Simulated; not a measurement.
# Molecular dynamics, with input and output: Si$_{3}$H$_{10}$O (part 1 of 3)

System: Si$_{3}$H$_{10}$O.
Method: RKS PBE/def2-SVP.

It belongs to a series of runs on one base structure; here: dynamics from the highest image of the converged band. Figures and captions count atoms from 1; the log counts them from 0 in places.

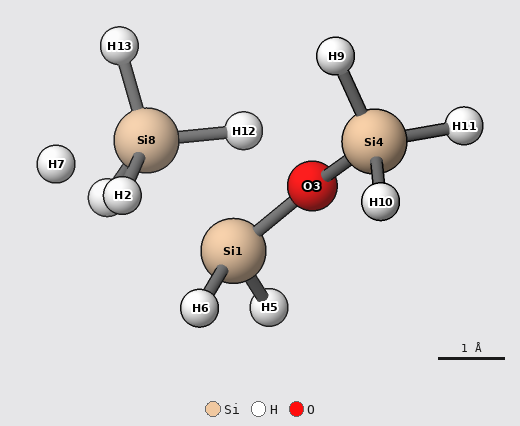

Fig. 1: The starting structure (ball-and-stick view, seen at a tilt; atoms are numbered from 1 in the order of the input). Bond lengths as drawn: H–Si 1.50 to 1.62 Å and O–Si 1.67 Å.

**Summary**

| quantity | value |
| --- | --- |
| outcome | finished |
| mean temperature over the second half | 1729 K |
| trajectory | 200 steps, 100 fs |
| ensemble | nve |
| temperature in the input | 300.0 K |
| time step | 0.5 fs |
| potential energy (last step) | −25818.6626 eV |
| mean-field energy (last step) | −25818.6626 eV |
| largest force (length of the vector) (last step) | 2.109 eV/Å |
| hardware | 2 threads of Arm Neoverse V2, 24 GiB of memory available, shared host |
| wall time | 6.4 min (CPU time 13 min) |
| peak memory | 0.15 GiB |

**Remarks**

So short a trajectory is not equilibrated.

**Input**
```yaml
crystal:
  periodic: [false, false, false]
  atoms:
    - { symbol: Si, position_ang: [-0.769713, 0.811945, 0.328864] }
    - { symbol: H, position_ang: [0.775131, 1.613301, -0.47954] }
    - { symbol: O, position_ang: [-0.585477, -0.785344, 0.773112] }
    - { symbol: Si, position_ang: [-0.247182, -2.021018, 1.844073] }
    - { symbol: H, position_ang: [-2.11175, 0.999394, -0.328526] }
    - { symbol: H, position_ang: [-0.676854, 1.699903, 1.554842] }
    - { symbol: H, position_ang: [1.614928, 2.118281, -1.117248] }
    - { symbol: Si, position_ang: [0.671955, 0.874843, -1.919461] }
    - { symbol: H, position_ang: [1.201962, -2.407927, 1.73238] }
    - { symbol: H, position_ang: [-0.532979, -1.585513, 3.257065] }
    - { symbol: H, position_ang: [-1.105898, -3.203247, 1.499104] }
    - { symbol: H, position_ang: [-0.266398, -0.348023, -2.070567] }
    - { symbol: H, position_ang: [2.001433, 0.277891, -2.331834] }
    - { symbol: H, position_ang: [0.03084, 1.955612, -2.742364] }
basis:
  gaussian: { orbitals: def2-SVP }
hamiltonian:
  xc: pbe
md:
  timestep: 0.5
  n_steps: 200
  ensemble: nve
  temperature: 300.0
  initial_velocities: maxwell_boltzmann
  seed: 7241
```

Launch command:
```bash
dft run input.yaml --threads 2 --pin off --max-ram 3072MiB --backend cpu --events-out ev --progress --plain --runs-dir out
```

**Log**
```
Engine: dft, aarch64-unknown-linux-gnu
Functional definition: PBE
  parameter kappa = 0.804
  parameter beta = 0.06672455060314922
  exchange = pbe_x(kappa = kappa, mu = beta*pi^2/3)
  correlation = pbe_c(beta = beta)
1311 factors; their error is unknown
mean field evaluation 1: about -25810.8554 eV, gradient 5.4e1 eV
mean field evaluation 2: about -25780.4976 eV, gradient 1.3e2 eV
mean field evaluation 4: about -25816.2549 eV, gradient 7.5e0 eV
mean field evaluation 8: about -25816.3954 eV, gradient 1.8e-1 eV
mean field evaluation 16: about -25816.3955 eV, gradient 2.1e-5 eV
mean field -25816.39550373 eV, -948.7350357807 hartree, gradient 2.1e-5 eV, S^2 0.000000; 0 other end points of the search recorded, 0 dependent functions left out
the calculation of the forces begins
reference -25816.39555192 eV, -948.7350375515 hartree; 30, 30 occupied and 88, 88 virtual orbitals, 1311 factors
md step     0: t =     0.00 fs  T =   300.0 K  F+E_penalty+E_count = -25816.39550373 eV  E_kin = 0.465336 eV  conserved = -25815.93016773 eV  (27 SCF iters)
these checks for a lower state are left out or cut short: starts, cluster_reference, orbital_swaps, neighbouring_geometries, increment
1311 factors; their error is unknown
mean field -25816.38998290 eV, -948.7348328941 hartree, gradient 1.4e-5 eV, S^2 0.000000; 0 other end points of the search recorded, 0 dependent functions left out
the calculation of the forces begins
reference -25816.39003107 eV, -948.7348346642 hartree; 30, 30 occupied and 88, 88 virtual orbitals, 1311 factors
md step     1: t =     0.50 fs  T =   296.5 K  F+E_penalty+E_count = -25816.38998290 eV  E_kin = 0.459856 eV  conserved = -25815.93012697 eV  (30 SCF iters)
[... from here on the SCF iterations and repeated set-up lines of each step are left out, up to the last step ...]
md step     2: t =     1.00 fs  T =   286.1 K  F+E_penalty+E_count = -25816.37383716 eV  E_kin = 0.443839 eV  conserved = -25815.92999839 eV  (30 SCF iters)
md step     3: t =     1.50 fs  T =   270.3 K  F+E_penalty+E_count = -25816.34909747 eV  E_kin = 0.419291 eV  conserved = -25815.92980625 eV  (30 SCF iters)
md step     4: t =     2.00 fs  T =   250.9 K  F+E_penalty+E_count = -25816.31882057 eV  E_kin = 0.389245 eV  conserved = -25815.92957582 eV  (30 SCF iters)
md step     5: t =     2.50 fs  T =   230.4 K  F+E_penalty+E_count = -25816.28666754 eV  E_kin = 0.357330 eV  conserved = -25815.92933783 eV  (29 SCF iters)
md step     6: t =     3.00 fs  T =   211.0 K  F+E_penalty+E_count = -25816.25641830 eV  E_kin = 0.327296 eV  conserved = -25815.92912224 eV  (30 SCF iters)
md step     7: t =     3.50 fs  T =   195.1 K  F+E_penalty+E_count = -25816.23150421 eV  E_kin = 0.302552 eV  conserved = -25815.92895226 eV  (30 SCF iters)
md step     8: t =     4.00 fs  T =   184.2 K  F+E_penalty+E_count = -25816.21463315 eV  E_kin = 0.285790 eV  conserved = -25815.92884321 eV  (30 SCF iters)
md step     9: t =     4.50 fs  T =   179.7 K  F+E_penalty+E_count = -25816.20755590 eV  E_kin = 0.278758 eV  conserved = -25815.92879741 eV  (30 SCF iters)
md step    10: t =     5.00 fs  T =   181.9 K  F+E_penalty+E_count = -25816.21101917 eV  E_kin = 0.282212 eV  conserved = -25815.92880719 eV  (30 SCF iters)
md step    11: t =     5.50 fs  T =   190.9 K  F+E_penalty+E_count = -25816.22489501 eV  E_kin = 0.296040 eV  conserved = -25815.92885504 eV  (29 SCF iters)
md step    12: t =     6.00 fs  T =   206.0 K  F+E_penalty+E_count = -25816.24846150 eV  E_kin = 0.319543 eV  conserved = -25815.92891834 eV  (30 SCF iters)
md step    13: t =     6.50 fs  T =   226.8 K  F+E_penalty+E_count = -25816.28077304 eV  E_kin = 0.351798 eV  conserved = -25815.92897548 eV  (29 SCF iters)
md step    14: t =     7.00 fs  T =   252.7 K  F+E_penalty+E_count = -25816.32103877 eV  E_kin = 0.392032 eV  conserved = -25815.92900682 eV  (29 SCF iters)
md step    15: t =     7.50 fs  T =   283.6 K  F+E_penalty+E_count = -25816.36894061 eV  E_kin = 0.439934 eV  conserved = -25815.92900677 eV  (30 SCF iters)
md step    16: t =     8.00 fs  T =   319.6 K  F+E_penalty+E_count = -25816.42477754 eV  E_kin = 0.495792 eV  conserved = -25815.92898509 eV  (30 SCF iters)
md step    17: t =     8.50 fs  T =   361.3 K  F+E_penalty+E_count = -25816.48935826 eV  E_kin = 0.560381 eV  conserved = -25815.92897705 eV  (29 SCF iters)
md step    18: t =     9.00 fs  T =   409.1 K  F+E_penalty+E_count = -25816.56353035 eV  E_kin = 0.634486 eV  conserved = -25815.92904443 eV  (28 SCF iters)
md step    19: t =     9.50 fs  T =   462.9 K  F+E_penalty+E_count = -25816.64730268 eV  E_kin = 0.718028 eV  conserved = -25815.92927435 eV  (29 SCF iters)
md step    20: t =    10.00 fs  T =   521.5 K  F+E_penalty+E_count = -25816.73861178 eV  E_kin = 0.808853 eV  conserved = -25815.92975833 eV  (28 SCF iters)
md step    21: t =    10.50 fs  T =   581.2 K  F+E_penalty+E_count = -25816.83202612 eV  E_kin = 0.901471 eV  conserved = -25815.93055484 eV  (29 SCF iters)
md step    22: t =    11.00 fs  T =   635.9 K  F+E_penalty+E_count = -25816.91800750 eV  E_kin = 0.986390 eV  conserved = -25815.93161783 eV  (27 SCF iters)
md step    23: t =    11.50 fs  T =   677.6 K  F+E_penalty+E_count = -25816.98378157 eV  E_kin = 1.051069 eV  conserved = -25815.93271263 eV  (27 SCF iters)
md step    24: t =    12.00 fs  T =   698.6 K  F+E_penalty+E_count = -25817.01698746 eV  E_kin = 1.083606 eV  conserved = -25815.93338161 eV  (28 SCF iters)
md step    25: t =    12.50 fs  T =   695.9 K  F+E_penalty+E_count = -25817.01247332 eV  E_kin = 1.079418 eV  conserved = -25815.93305511 eV  (28 SCF iters)
md step    26: t =    13.00 fs  T =   676.2 K  F+E_penalty+E_count = -25816.98027148 eV  E_kin = 1.048843 eV  conserved = -25815.93142881 eV  (27 SCF iters)
md step    27: t =    13.50 fs  T =   657.7 K  F+E_penalty+E_count = -25816.94910950 eV  E_kin = 1.020147 eV  conserved = -25815.92896217 eV  (27 SCF iters)
md step    28: t =    14.00 fs  T =   665.1 K  F+E_penalty+E_count = -25816.95858184 eV  E_kin = 1.031609 eV  conserved = -25815.92697263 eV  (27 SCF iters)
md step    29: t =    14.50 fs  T =   717.3 K  F+E_penalty+E_count = -25817.03942304 eV  E_kin = 1.112592 eV  conserved = -25815.92683154 eV  (27 SCF iters)
md step    30: t =    15.00 fs  T =   815.5 K  F+E_penalty+E_count = -25817.19377438 eV  E_kin = 1.265013 eV  conserved = -25815.92876159 eV  (27 SCF iters)
md step    31: t =    15.50 fs  T =   941.6 K  F+E_penalty+E_count = -25817.39208129 eV  E_kin = 1.460480 eV  conserved = -25815.93160156 eV  (27 SCF iters)
md step    32: t =    16.00 fs  T =  1067.6 K  F+E_penalty+E_count = -25817.58977690 eV  E_kin = 1.655923 eV  conserved = -25815.93385420 eV  (27 SCF iters)
md step    33: t =    16.50 fs  T =  1169.9 K  F+E_penalty+E_count = -25817.74945668 eV  E_kin = 1.814712 eV  conserved = -25815.93474458 eV  (27 SCF iters)
md step    34: t =    17.00 fs  T =  1237.1 K  F+E_penalty+E_count = -25817.85334516 eV  E_kin = 1.918966 eV  conserved = -25815.93437867 eV  (27 SCF iters)
md step    35: t =    17.50 fs  T =  1269.8 K  F+E_penalty+E_count = -25817.90288007 eV  E_kin = 1.969576 eV  conserved = -25815.93330369 eV  (27 SCF iters)
md step    36: t =    18.00 fs  T =  1276.0 K  F+E_penalty+E_count = -25817.91126984 eV  E_kin = 1.979221 eV  conserved = -25815.93204879 eV  (27 SCF iters)
md step    37: t =    18.50 fs  T =  1266.6 K  F+E_penalty+E_count = -25817.89562361 eV  E_kin = 1.964679 eV  conserved = -25815.93094427 eV  (27 SCF iters)
md step    38: t =    19.00 fs  T =  1251.7 K  F+E_penalty+E_count = -25817.87169949 eV  E_kin = 1.941569 eV  conserved = -25815.93013030 eV  (27 SCF iters)
md step    39: t =    19.50 fs  T =  1239.0 K  F+E_penalty+E_count = -25817.85147479 eV  E_kin = 1.921855 eV  conserved = -25815.92961952 eV  (26 SCF iters)
md step    40: t =    20.00 fs  T =  1233.5 K  F+E_penalty+E_count = -25817.84265794 eV  E_kin = 1.913292 eV  conserved = -25815.92936628 eV  (27 SCF iters)
md step    41: t =    20.50 fs  T =  1237.7 K  F+E_penalty+E_count = -25817.84917591 eV  E_kin = 1.919867 eV  conserved = -25815.92930919 eV  (27 SCF iters)
md step    42: t =    21.00 fs  T =  1252.4 K  F+E_penalty+E_count = -25817.87200892 eV  E_kin = 1.942625 eV  conserved = -25815.92938424 eV  (29 SCF iters)
md step    43: t =    21.50 fs  T =  1276.8 K  F+E_penalty+E_count = -25817.91007020 eV  E_kin = 1.980529 eV  conserved = -25815.92954087 eV  (28 SCF iters)
md step    44: t =    22.00 fs  T =  1309.5 K  F+E_penalty+E_count = -25817.96095790 eV  E_kin = 2.031216 eV  conserved = -25815.92974237 eV  (28 SCF iters)
md step    45: t =    22.50 fs  T =  1348.4 K  F+E_penalty+E_count = -25818.02153495 eV  E_kin = 2.091573 eV  conserved = -25815.92996239 eV  (29 SCF iters)
md step    46: t =    23.00 fs  T =  1391.3 K  F+E_penalty+E_count = -25818.08833762 eV  E_kin = 2.158150 eV  conserved = -25815.93018773 eV  (27 SCF iters)
md step    47: t =    23.50 fs  T =  1436.0 K  F+E_penalty+E_count = -25818.15781259 eV  E_kin = 2.227404 eV  conserved = -25815.93040885 eV  (27 SCF iters)
md step    48: t =    24.00 fs  T =  1480.1 K  F+E_penalty+E_count = -25818.22644407 eV  E_kin = 2.295816 eV  conserved = -25815.93062833 eV  (28 SCF iters)
md step    49: t =    24.50 fs  T =  1521.4 K  F+E_penalty+E_count = -25818.29076518 eV  E_kin = 2.359911 eV  conserved = -25815.93085395 eV  (27 SCF iters)
md step    50: t =    25.00 fs  T =  1557.7 K  F+E_penalty+E_count = -25818.34730027 eV  E_kin = 2.416211 eV  conserved = -25815.93108915 eV  (27 SCF iters)
md step    51: t =    25.50 fs  T =  1586.7 K  F+E_penalty+E_count = -25818.39255054 eV  E_kin = 2.461229 eV  conserved = -25815.93132120 eV  (26 SCF iters)
md step    52: t =    26.00 fs  T =  1606.4 K  F+E_penalty+E_count = -25818.42322188 eV  E_kin = 2.491716 eV  conserved = -25815.93150625 eV  (26 SCF iters)
md step    53: t =    26.50 fs  T =  1615.2 K  F+E_penalty+E_count = -25818.43687070 eV  E_kin = 2.505299 eV  conserved = -25815.93157128 eV  (27 SCF iters)
md step    54: t =    27.00 fs  T =  1612.7 K  F+E_penalty+E_count = -25818.43297709 eV  E_kin = 2.501553 eV  conserved = -25815.93142440 eV  (27 SCF iters)
md step    55: t =    27.50 fs  T =  1600.9 K  F+E_penalty+E_count = -25818.41425496 eV  E_kin = 2.483260 eV  conserved = -25815.93099544 eV  (27 SCF iters)
md step    56: t =    28.00 fs  T =  1584.1 K  F+E_penalty+E_count = -25818.38751840 eV  E_kin = 2.457193 eV  conserved = -25815.93032529 eV  (27 SCF iters)
md step    57: t =    28.50 fs  T =  1568.7 K  F+E_penalty+E_count = -25818.36292620 eV  E_kin = 2.433308 eV  conserved = -25815.92961841 eV  (27 SCF iters)
md step    58: t =    29.00 fs  T =  1561.3 K  F+E_penalty+E_count = -25818.35095021 eV  E_kin = 2.421775 eV  conserved = -25815.92917556 eV  (27 SCF iters)
md step    59: t =    29.50 fs  T =  1565.8 K  F+E_penalty+E_count = -25818.35803756 eV  E_kin = 2.428813 eV  conserved = -25815.92922411 eV  (25 SCF iters)
md step    60: t =    30.00 fs  T =  1581.9 K  F+E_penalty+E_count = -25818.38340664 eV  E_kin = 2.453659 eV  conserved = -25815.92974770 eV  (27 SCF iters)
md step    61: t =    30.50 fs  T =  1604.5 K  F+E_penalty+E_count = -25818.41928527 eV  E_kin = 2.488802 eV  conserved = -25815.93048284 eV  (28 SCF iters)
md step    62: t =    31.00 fs  T =  1626.9 K  F+E_penalty+E_count = -25818.45465268 eV  E_kin = 2.523559 eV  conserved = -25815.93109352 eV  (28 SCF iters)
md step    63: t =    31.50 fs  T =  1643.1 K  F+E_penalty+E_count = -25818.48008254 eV  E_kin = 2.548713 eV  conserved = -25815.93136947 eV  (28 SCF iters)
md step    64: t =    32.00 fs  T =  1650.1 K  F+E_penalty+E_count = -25818.49086129 eV  E_kin = 2.559556 eV  conserved = -25815.93130512 eV  (28 SCF iters)
md step    65: t =    32.50 fs  T =  1648.0 K  F+E_penalty+E_count = -25818.48722355 eV  E_kin = 2.556189 eV  conserved = -25815.93103473 eV  (28 SCF iters)
md step    66: t =    33.00 fs  T =  1638.7 K  F+E_penalty+E_count = -25818.47255419 eV  E_kin = 2.541845 eV  conserved = -25815.93070905 eV  (28 SCF iters)
md step    67: t =    33.50 fs  T =  1625.1 K  F+E_penalty+E_count = -25818.45120842 eV  E_kin = 2.520781 eV  conserved = -25815.93042716 eV  (28 SCF iters)
md step    68: t =    34.00 fs  T =  1609.7 K  F+E_penalty+E_count = -25818.42706200 eV  E_kin = 2.496848 eV  conserved = -25815.93021364 eV  (28 SCF iters)
md step    69: t =    34.50 fs  T =  1594.4 K  F+E_penalty+E_count = -25818.40308156 eV  E_kin = 2.473029 eV  conserved = -25815.93005279 eV  (28 SCF iters)
md step    70: t =    35.00 fs  T =  1580.5 K  F+E_penalty+E_count = -25818.38151648 eV  E_kin = 2.451595 eV  conserved = -25815.92992163 eV  (28 SCF iters)
md step    71: t =    35.50 fs  T =  1569.5 K  F+E_penalty+E_count = -25818.36421610 eV  E_kin = 2.434408 eV  conserved = -25815.92980781 eV  (28 SCF iters)
md step    72: t =    36.00 fs  T =  1562.1 K  F+E_penalty+E_count = -25818.35278361 eV  E_kin = 2.423068 eV  conserved = -25815.92971537 eV  (28 SCF iters)
md step    73: t =    36.50 fs  T =  1559.4 K  F+E_penalty+E_count = -25818.34852473 eV  E_kin = 2.418873 eV  conserved = -25815.92965204 eV  (29 SCF iters)
md step    74: t =    37.00 fs  T =  1561.9 K  F+E_penalty+E_count = -25818.35231810 eV  E_kin = 2.422694 eV  conserved = -25815.92962450 eV  (29 SCF iters)
md step    75: t =    37.50 fs  T =  1569.8 K  F+E_penalty+E_count = -25818.36450679 eV  E_kin = 2.434873 eV  conserved = -25815.92963387 eV  (30 SCF iters)
md step    76: t =    38.00 fs  T =  1582.9 K  F+E_penalty+E_count = -25818.38486758 eV  E_kin = 2.455190 eV  conserved = -25815.92967713 eV  (30 SCF iters)
md step    77: t =    38.50 fs  T =  1600.7 K  F+E_penalty+E_count = -25818.41264683 eV  E_kin = 2.482895 eV  conserved = -25815.92975159 eV  (26 SCF iters)
md step    78: t =    39.00 fs  T =  1622.5 K  F+E_penalty+E_count = -25818.44661203 eV  E_kin = 2.516760 eV  conserved = -25815.92985193 eV  (29 SCF iters)
md step    79: t =    39.50 fs  T =  1647.3 K  F+E_penalty+E_count = -25818.48509702 eV  E_kin = 2.555112 eV  conserved = -25815.92998520 eV  (29 SCF iters)
md step    80: t =    40.00 fs  T =  1673.5 K  F+E_penalty+E_count = -25818.52595977 eV  E_kin = 2.595802 eV  conserved = -25815.93015808 eV  (29 SCF iters)
md step    81: t =    40.50 fs  T =  1699.5 K  F+E_penalty+E_count = -25818.56649204 eV  E_kin = 2.636111 eV  conserved = -25815.93038130 eV  (29 SCF iters)
md step    82: t =    41.00 fs  T =  1723.0 K  F+E_penalty+E_count = -25818.60329853 eV  E_kin = 2.672635 eV  conserved = -25815.93066305 eV  (27 SCF iters)
md step    83: t =    41.50 fs  T =  1741.5 K  F+E_penalty+E_count = -25818.63225710 eV  E_kin = 2.701266 eV  conserved = -25815.93099128 eV  (27 SCF iters)
md step    84: t =    42.00 fs  T =  1751.9 K  F+E_penalty+E_count = -25818.64877759 eV  E_kin = 2.717458 eV  conserved = -25815.93131919 eV  (27 SCF iters)
```
